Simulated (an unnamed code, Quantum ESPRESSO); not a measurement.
# Zn (P6_3/mmc): electron–phonon coupling with Quantum ESPRESSO

What λ does ph.x give for Zn (P6_3/mmc), and how does it hang on the broadening? The first relaxation steps of the session are not shown, so no cell shown is the starting entry, unless a step says so.

Method: DFT PBE, scalar-relativistic, plane waves, PAW, in the first sound run; inputs show where later runs differ, in the unnamed code and Quantum ESPRESSO 7.5.

**1. The cell after earlier relaxation steps**

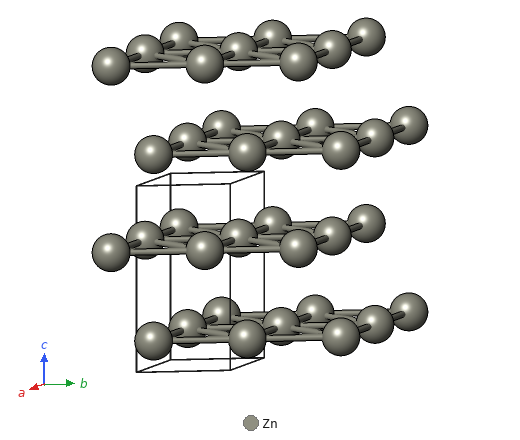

The starting structure, seen slightly off an axis (zinc grey). 3×3×2 cells are drawn.

Coordinates:

```cif
data_structure
_symmetry_space_group_name_H-M 'P 1'
_symmetry_Int_Tables_number 1
_cell_length_a 2.6201
_cell_length_b 2.6201
_cell_length_c 5.2060
_cell_angle_alpha 90.000
_cell_angle_beta 90.000
_cell_angle_gamma 120.000
_cell_volume 30.95
loop_
_atom_site_label
_atom_site_type_symbol
_atom_site_fract_x
_atom_site_fract_y
_atom_site_fract_z
_atom_site_occupancy
Zn1 Zn 0.33333 0.66667 0.25000 1
Zn2 Zn 0.66667 0.33333 0.75000 1
```

**2. Tight relaxation**

Phonons are second derivatives about the minimum, so the remaining forces must be small: the thresholds are tightened. Earlier relaxation steps are not shown.

File input.yaml:

```yaml
crystal:
  lattice:
    - [2.6201249656, 0.0, 0.0]
    - [-1.3100624828, 2.2690947813, 0.0]
    - [0.0, 0.0, 5.2059670433]
  atoms:
    - { symbol: Zn, position: [0.3333333333, 0.6666666667, 0.25] }
    - { symbol: Zn, position: [0.6666666667, 0.3333333333, 0.75] }
kpoints:
  mp_grid: { grid: [12, 12, 6] }
hamiltonian:
  xc: pbe
scf:
  occupations: { method: methfessel_paxton, width: 0.2 }
output:
  forces: true
  stress: true
  eigenvalues: true
relax:
  adjacent_minimum: "off"
  f_tol: 0.001
  max_steps: 60
  cell: { stress_tol: 0.01 }
```

Command:

```
$ dft run input.yaml --threads 4 --pin off --max-ram 8192MiB --backend cpu --events-out ev --progress --plain --runs-dir out
```

Numbers of over 12 decimals in the logs are rounded to 6 here.

The log of the run:

```text
[the first part of the log is left out]
  E_hartree    = 1305.252939
  E_xc         = -275.479457
  E_vxc        = -105.287365  (∫ρ·V_xc dr)
  E_paw        = -3649.110439  (= ΣΔE_a)
  E_vpaw       = -782.647695  (= ΣTr[D̂ρ^β])
  E_aug_tail   = -0.000687  (compensation charges beyond the density's cutoff)
  E_ewald      = -2387.506967
  E_smearing   = -0.001984  (= −TS)
  E_closure    = 0.000000  (closes the sum)
  Σ components = -6638.074799   (vs F -6638.074799, Δ=0.00e0)
--- Forces (eV/Å), atoms counted from 1 ---
  atom   1  Zn     0.00000000     0.00000000     0.00000000
  atom   2  Zn     0.00000000    -0.00000000     0.00000000
  max |Σ_I F_I| component: 5.55e-17 eV/Å
--- Stress (GPa, compression-positive) ---
        0.001986      -0.000000       0.000000
       -0.000000       0.001986       0.000000
        0.000000       0.000000       0.000788
  P = ⅓ Tr σ = 0.0016 GPa (0.016 kbar)
--- Band table (eV; the first three rows and the last of 76) ---
  k-point 0: bands = ["0.4880", "2.1001", "2.8359", "3.1250", "3.1250", "3.1593", "3.1593", "3.5781", "3.5781", "3.7203", "3.7203", "6.9723", "7.0123", "22.0525", "25.9162", "29.3116"]
  k-point 1: bands = ["0.6317", "2.0707", "2.8500", "3.1252", "3.1252", "3.1553", "3.1553", "3.5897", "3.5897", "3.7126", "3.7126", "5.2562", "9.0712", "20.0183", "28.1548", "29.4582"]
  k-point 2: bands = ["1.0347", "1.9355", "2.9222", "3.1277", "3.1277", "3.1453", "3.1453", "3.6196", "3.6196", "3.6902", "3.6902", "3.9420", "11.4552", "17.0104", "29.8740", "29.8740"]
  k-point 75: bands = ["2.9352", "2.9352", "3.0019", "3.0019", "3.1466", "3.1466", "3.3008", "3.3008", "3.6769", "3.6769", "12.0676", "12.0676", "12.7603", "12.7603", "13.2666", "13.2666"]
--- Relaxed structure (3 steps of the walk, 3 accepted, 1 SCFs on fresh bases) ---
  F+E_penalty+E_count = -6638.07479871 eV   max|allowed force component| = 2.591e-16 eV/Å   (the final SCF, on the basis selected at the relaxed cell)
  cell:  # Å, volume = 30.9460 Å³
    - [2.620472, 0.0, 0.0]
    - [-1.310236, 2.269395, 0.0]
    - [0.0, 0.0, 5.203733]
  atoms:
    - { symbol: Zn, position: [0.333333, 0.666667, 0.250000] }
    - { symbol: Zn, position: [0.666667, 0.333333, 0.75] }
```

It took 2.5 s on 4 threads of Arm Neoverse V1, shared host; peak memory 0.34 GiB.

Little changed from the start: no atom moved by 0.005 Å and no cell edge by 0.1 %.

Numbers from this step:

```
pressure          : 0.001586 GPa
volume per atom   : 15.47 Å³
metallic on mesh  : yes
gap on the k-mesh : 0 eV
```

The largest force is now zero by symmetry and the largest stress component 0.0020 GPa.

**3. Second program, ground state**

ph.x needs a tightly converged ground state on the same k mesh; the cell is that of the step before.

This step: DFT PBE, scalar-relativistic, plane waves, GBRV ultrasoft pseudopotentials (Quantum ESPRESSO 7.5).

File pw.in:

```
&control
   calculation = 'scf'
   prefix = 'x'
   outdir = './tmp'
   pseudo_dir = './pseudo'
   tprnfor = .true.
   tstress = .true.
/
&system
   ibrav = 4
   celldm(1) = 4.95197425
   celldm(3) = 1.98579996
   nat = 2
   ntyp = 1
   ecutwfc = 52.0
   ecutrho = 416.0
   occupations = 'smearing'
   smearing = 'fd'
   degauss = 0.00734986
   nbnd = 31
/
&electrons
   conv_thr = 1.0d-11
   mixing_beta = 0.5
/
ATOMIC_SPECIES
 Zn     65.3800  Zn.upf
ATOMIC_POSITIONS crystal
 Zn     0.333333333   0.666666667   0.250000000
 Zn     0.666666667   0.333333333   0.750000000
K_POINTS automatic
 12 12 6 0 0 0
```

Command:

```
$ OMP_NUM_THREADS=1 mpirun -n 4 pw.x -nk 4 -in pw.in > pw.x.log
```

The log of the run:

```text
Program PWSCF v.7.5

     This program is part of the open-source Quantum ESPRESSO suite
     for quantum simulation of materials; please cite
         "P. Giannozzi et al., J. Phys.:Condens. Matter 21 395502 (2009);
         "P. Giannozzi et al., J. Phys.:Condens. Matter 29 465901 (2017);
         "P. Giannozzi et al., J. Chem. Phys. 152 154105 (2020);
     in publications or presentations arising from this work. More details at

     G-vector sticks info
     --------------------
     sticks:   dense  smooth     PW     G-vecs:    dense   smooth      PW
     Sum         703     349    109                29889    10593    1873

     Using Slab Decomposition

     bravais-lattice index     =            4
     lattice parameter (alat)  =       4.9520  a.u.
     unit-cell volume          =     208.8340 (a.u.)^3
     number of atoms/cell      =            2
     number of atomic types    =            1
     number of electrons       =        40.00
     number of Kohn-Sham states=           31
     kinetic-energy cutoff     =      52.0000  Ry
     charge density cutoff     =     416.0000  Ry
     scf convergence threshold =      1.0E-11
     mixing beta               =       0.5000
     number of iterations used =            8  plain     mixing
     Exchange-correlation= SLA  PW   PBE  PBE
                           (   1   4   3   4   0   0   0)

     celldm(1)=   4.951974  celldm(2)=   0.000000  celldm(3)=   1.985800
     celldm(4)=   0.000000  celldm(5)=   0.000000  celldm(6)=   0.000000

     crystal axes: (cart. coord. in units of alat)
               a(1) = (   1.000000   0.000000   0.000000 )
               a(2) = (  -0.500000   0.866025   0.000000 )
               a(3) = (   0.000000   0.000000   1.985800 )

     reciprocal axes: (cart. coord. in units 2 pi/alat)
               b(1) = (  1.000000  0.577350 -0.000000 )
               b(2) = (  0.000000  1.154701  0.000000 )
               b(3) = (  0.000000 -0.000000  0.503575 )

     PseudoPot. # 1 for Zn read from file:
     ./pseudo/Zn.upf
     Pseudo is Ultrasoft, Zval = 20.0
     Using radial grid of  943 points,  6 beta functions with:
                l(1) =   0
                l(2) =   0
                l(3) =   1
                l(4) =   1
                l(5) =   2
                l(6) =   2
     Q(r) pseudized with  8 coefficients,  rinner =    1.100   1.100   1.100
                                                       1.100   1.100

     atomic species   valence    mass     pseudopotential
     Zn               20.00    65.38000     Zn( 1.00)

     24 Sym. Ops., with inversion, found (12 have fractional translation)

   Cartesian axes

     site n.     atom                  positions (alat units)
         1        Zn     tau(   1) = (  -0.0000000   0.5773503   0.4964500  )
         2        Zn     tau(   2) = (   0.5000000   0.2886751   1.4893500  )

     number of k points=    76  Fermi-Dirac smearing, width (Ry)=  0.0073
                       cart. coord. in units 2pi/alat
        k(    1) = (   0.0000000   0.0000000   0.0000000), wk =   0.0023148
        k(    2) = (   0.0000000   0.0000000   0.0839292), wk =   0.0046296
        k(    3) = (   0.0000000   0.0000000   0.1678585), wk =   0.0046296
        k(    4) = (   0.0000000   0.0000000  -0.2517877), wk =   0.0023148
        k(    5) = (   0.0000000   0.0962250   0.0000000), wk =   0.0138889
        k(    6) = (   0.0000000   0.0962250   0.0839292), wk =   0.0277778
        k(    7) = (   0.0000000   0.0962250   0.1678585), wk =   0.0277778
        k(    8) = (   0.0000000   0.0962250  -0.2517877), wk =   0.0138889
        k(    9) = (   0.0000000   0.1924501   0.0000000), wk =   0.0138889
        k(   10) = (   0.0000000   0.1924501   0.0839292), wk =   0.0277778
        k(   11) = (   0.0000000   0.1924501   0.1678585), wk =   0.0277778
        k(   12) = (   0.0000000   0.1924501  -0.2517877), wk =   0.0138889
        k(   13) = (   0.0000000   0.2886751   0.0000000), wk =   0.0138889
        k(   14) = (   0.0000000   0.2886751   0.0839292), wk =   0.0277778
        k(   15) = (   0.0000000   0.2886751   0.1678585), wk =   0.0277778
        k(   16) = (   0.0000000   0.2886751  -0.2517877), wk =   0.0138889
[...]
k(   69) = (   0.2500000   0.5292377   0.0000000), wk =   0.0277778
        k(   70) = (   0.2500000   0.5292377   0.0839292), wk =   0.0555556
        k(   71) = (   0.2500000   0.5292377   0.1678585), wk =   0.0555556
        k(   72) = (   0.2500000   0.5292377  -0.2517877), wk =   0.0277778
        k(   73) = (   0.3333333   0.5773503   0.0000000), wk =   0.0046296
        k(   74) = (   0.3333333   0.5773503   0.0839292), wk =   0.0092593
        k(   75) = (   0.3333333   0.5773503   0.1678585), wk =   0.0092593
        k(   76) = (   0.3333333   0.5773503  -0.2517877), wk =   0.0046296

     Dense  grid:    29889 G-vectors     FFT dimensions: (  36,  36,  64)

     Smooth grid:    10593 G-vectors     FFT dimensions: (  24,  24,  48)

     Initial potential from superposition of free atoms

     starting charge      39.9997, renormalised to      40.0000
     Starting wfcs are   26 randomized atomic wfcs +    5 random wfcs

     Self-consistent Calculation

     iteration #  1     ecut=    52.00 Ry     beta= 0.50
     Davidson diagonalization with overlap
     ethr =  1.00E-02,  avg # of iterations =  4.5

     Threshold (ethr) on eigenvalues was too large:
     Diagonalizing with lowered threshold

     Davidson diagonalization with overlap
     ethr =  1.68E-04,  avg # of iterations =  2.0

     total energy              =    -923.08712544 Ry
     estimated scf accuracy    <       0.06627963 Ry

     iteration #  2     ecut=    52.00 Ry     beta= 0.50
     Davidson diagonalization with overlap
     ethr =  1.66E-04,  avg # of iterations =  2.0

     total energy              =    -923.10479806 Ry
     estimated scf accuracy    <       0.03373404 Ry

     iteration #  3     ecut=    52.00 Ry     beta= 0.50
     Davidson diagonalization with overlap
     ethr =  8.43E-05,  avg # of iterations =  2.1

     total energy              =    -923.11050705 Ry
     estimated scf accuracy    <       0.00122642 Ry

     iteration #  4     ecut=    52.00 Ry     beta= 0.50
     Davidson diagonalization with overlap
     ethr =  3.07E-06,  avg # of iterations =  2.6

     total energy              =    -923.11053860 Ry
     estimated scf accuracy    <       0.00003811 Ry

     iteration #  5     ecut=    52.00 Ry     beta= 0.50
     Davidson diagonalization with overlap
[...]
6.0464   6.0502   6.1252   6.6649  14.0983  19.6535  29.1161  30.7476
    30.8481  31.9766  32.5588  33.2215  34.6853  36.4806  37.4209

          k = 0.0000 0.0962-0.2518 (  1330 PWs)   bands (ev):

  -113.3827-113.3827 -67.5332 -67.5332 -67.5166 -67.5166 -67.5148 -67.5148
     4.1790   4.1790   5.5337   5.5337   5.5926   5.5926   5.6216   5.6216
     6.0878   6.0878   6.1633   6.1633  16.7568  16.7568  29.8564  29.8564
    31.5252  31.5252  32.5344  32.5344  37.1489  37.1490  37.5887

          k = 0.0000 0.1925 0.0000 (  1332 PWs)   bands (ev):

  -113.3823-113.3818 -67.5359 -67.5293 -67.5232 -67.5226 -67.5169 -67.5161
[...]
28.2776  29.7315  30.6291  30.8746  32.8327  34.6774  35.2300

          k = 0.0000 0.1925 0.0839 (  1324 PWs)   bands (ev):

  -113.3822-113.3819 -67.5354 -67.5296 -67.5232 -67.5226 -67.5168 -67.5161
[...]
28.3003  30.3410  31.5062  32.0081  32.1441  33.7472  36.5652

          k = 0.0000 0.1925 0.1679 (  1328 PWs)   bands (ev):

  -113.3822-113.3819 -67.5342 -67.5309 -67.5231 -67.5227 -67.5167 -67.5163
[...]
28.8063  30.7339  30.8274  32.1918  34.2239  35.4851  38.2843

          k = 0.0000 0.1925-0.2518 (  1324 PWs)   bands (ev):

  -113.3820-113.3820 -67.5325 -67.5325 -67.5229 -67.5229 -67.5164 -67.5164
[...]
29.6301  29.6301  31.4196  31.4196  36.7346  36.7346  39.1642

          k = 0.0000 0.2887 0.0000 (  1338 PWs)   bands (ev):

  -113.3814-113.3810 -67.5345 -67.5320 -67.5313 -67.5288 -67.5192 -67.5183
[...]
26.4711  27.7942  29.0745  30.3732  31.1192  33.1941  34.5081

          k = 0.0000 0.2887 0.0839 (  1330 PWs)   bands (ev):

  -113.3814-113.3810 -67.5341 -67.5318 -67.5314 -67.5290 -67.5191 -67.5183
[...]
26.6475  28.5847  29.5852  30.3700  31.8025  33.0389  35.5193

          k = 0.0000 0.2887 0.1679 (  1325 PWs)   bands (ev):

  -113.3813-113.3811 -67.5335 -67.5319 -67.5312 -67.5296 -67.5190 -67.5185
[...]
27.1689  29.1243  29.8048  30.6471  31.4392  35.7109  36.3726

          k = 0.0000 0.2887-0.2518 (  1314 PWs)   bands (ev):

  -113.3812-113.3812 -67.5326 -67.5326 -67.5304 -67.5304 -67.5187 -67.5187
[...]
28.0112  28.0112  30.4069  30.4069  33.2972  33.2972  39.6465

          k = 0.0000 0.3849 0.0000 (  1328 PWs)   bands (ev):

[...]
k = 0.0000 0.3849 0.0839 (  1326 PWs)   bands (ev):

[...]
k = 0.0000 0.3849 0.1679 (  1323 PWs)   bands (ev):

[...]
k = 0.0000 0.3849-0.2518 (  1320 PWs)   bands (ev):

[...]
k = 0.0000 0.4811 0.0000 (  1324 PWs)   bands (ev):

[...]
k = 0.0000 0.4811-0.2518 (  1326 PWs)   bands (ev):

[...]
k = 0.0000-0.5774 0.0000 (  1304 PWs)   bands (ev):

[...]
k = 0.0000-0.5774 0.0839 (  1324 PWs)   bands (ev):

[...]
k = 0.0000-0.5774 0.1679 (  1326 PWs)   bands (ev):

[...]
k = 0.0000-0.5774-0.2518 (  1332 PWs)   bands (ev):

[...]
k = 0.0833 0.1443-0.2518 (  1328 PWs)   bands (ev):

[...]
k = 0.0833 0.2406-0.2518 (  1322 PWs)   bands (ev):

[...]
k = 0.0833 0.3368-0.2518 (  1316 PWs)   bands (ev):

[...]
k = 0.0833 0.4330-0.2518 (  1324 PWs)   bands (ev):

[...]
k = 0.0833 0.5292-0.2518 (  1320 PWs)   bands (ev):

[...]
k = 0.1667 0.2887-0.2518 (  1318 PWs)   bands (ev):

[...]
k = 0.1667 0.3849-0.2518 (  1316 PWs)   bands (ev):

[...]
k = 0.1667 0.4811-0.2518 (  1324 PWs)   bands (ev):

[...]
k = 0.1667 0.5774-0.2518 (  1332 PWs)   bands (ev):

[...]
k = 0.2500 0.4330 0.0839 (  1317 PWs)   bands (ev):

[...]
k = 0.2500 0.4330 0.1679 (  1320 PWs)   bands (ev):

[...]
k = 0.2500 0.4330-0.2518 (  1322 PWs)   bands (ev):

[...]
k = 0.2500 0.5292 0.0000 (  1312 PWs)   bands (ev):

  -113.3792-113.3791 -67.5431 -67.5426 -67.5336 -67.5327 -67.5300 -67.5287
[...]
20.4655  21.2966  23.2480  33.2335  34.3466  35.9140  36.9383

          k = 0.2500 0.5292 0.0839 (  1311 PWs)   bands (ev):

  -113.3792-113.3791 -67.5431 -67.5426 -67.5336 -67.5329 -67.5298 -67.5287
[...]
20.2780  21.8758  24.3491  30.6953  32.8844  35.0585  37.6135

          k = 0.2500 0.5292 0.1679 (  1318 PWs)   bands (ev):

  -113.3792-113.3792 -67.5431 -67.5429 -67.5336 -67.5331 -67.5294 -67.5288
[...]
21.4901  23.5622  26.0689  28.2767  30.0937  32.1645  39.1241

          k = 0.2500 0.5292-0.2518 (  1320 PWs)   bands (ev):

  -113.3792-113.3792 -67.5430 -67.5430 -67.5334 -67.5334 -67.5290 -67.5290
[...]
23.4949  23.4949  27.1919  27.1919  29.6905  29.6905  39.8889

          k = 0.3333 0.5774 0.0000 (  1308 PWs)   bands (ev):

  -113.3791-113.3791 -67.5394 -67.5388 -67.5388 -67.5381 -67.5292 -67.5292
     5.2896   5.4569   5.4569   5.4911   5.5627   5.5627   5.7078   5.8985
     6.0331   6.0331  13.7094  13.7094  13.7456  17.8449  18.9479  18.9479
    19.5214  19.5214  21.8852  35.2228  35.2228  35.3216  36.4912

          k = 0.3333 0.5774 0.0839 (  1314 PWs)   bands (ev):

  -113.3791-113.3791 -67.5393 -67.5388 -67.5388 -67.5381 -67.5292 -67.5292
     5.3128   5.4318   5.4318   5.4897   5.5710   5.5710   5.7074   5.8694
     6.0558   6.0558  13.8337  13.8337  13.9161  17.2655  17.5864  17.5864
    21.1557  21.1557  22.7281  32.5787  32.8045  32.8045  39.4697

          k = 0.3333 0.5774 0.1679 (  1311 PWs)   bands (ev):

  -113.3791-113.3791 -67.5391 -67.5390 -67.5390 -67.5384 -67.5290 -67.5290
     5.3728   5.3917   5.3917   5.4786   5.5804   5.5804   5.7118   5.8009
     6.0984   6.0984  14.1840  14.1840  14.4129  16.2002  16.3250  16.3250
    23.1586  23.1586  24.5878  29.6092  30.0212  30.0212  42.6007

          k = 0.3333 0.5774-0.2518 (  1314 PWs)   bands (ev):

  -113.3791-113.3791 -67.5391 -67.5391 -67.5387 -67.5387 -67.5290 -67.5290
     5.3745   5.3745   5.4397   5.4397   5.5835   5.5835   5.7386   5.7386
     6.1185   6.1185  14.5005  14.5005  15.1965  15.1965  15.6996  15.6996
    24.3980  24.3980  26.9281  26.9281  28.5131  28.5131  43.9379

     the Fermi energy is    13.1227 ev

!    total energy              =    -923.11055581 Ry
     estimated scf accuracy    <          1.7E-12 Ry
     smearing contrib. (-TS)   =      -0.00078351 Ry
     internal energy E=F+TS    =    -923.10977230 Ry

     The total energy is F=E-TS. E is the sum of the following terms:
     one-electron contribution =    -731.02050512 Ry
     hartree contribution      =     379.70866356 Ry
     xc contribution           =     -84.35758241 Ry
     ewald contribution        =    -487.44034834 Ry

     convergence has been achieved in   9 iterations

     Forces acting on atoms (cartesian axes, Ry/au):

     atom    1 type  1   force =     0.00000000    0.00000000    0.00000000
     atom    2 type  1   force =     0.00000000    0.00000000    0.00000000

     Total force =     0.000000     Total SCF correction =     0.000000

     Computing stress (Cartesian axis) and pressure

          total   stress  (Ry/bohr**3)                   (kbar)     P=       -4.24
  -0.00002969  -0.00000000   0.00000000           -4.37       -0.00        0.00
  -0.00000000  -0.00002969   0.00000000           -0.00       -4.37        0.00
   0.00000000   0.00000000  -0.00002707            0.00        0.00       -3.98

     Writing all to output data dir ./tmp/x.save/ :
     XML data file, charge density, pseudopotentials, collected wavefunctions

   JOB DONE.
```

This step gave:

```yaml
pressure: -0.424 GPa
```

With these potentials, mesh and smearing the cell is at -0.42 GPa.

(Continued in part 2 of 5.)

[Logs are printed without paths, hosts, clocks, repeated set-up lines and the standing remarks that a program may print on its own settings, such as how far it seeks lower states.]

[Hosts, paths, dates, database ids (printed as entryN), source tags and the programs' standing remarks are cut or masked in the printed files.]
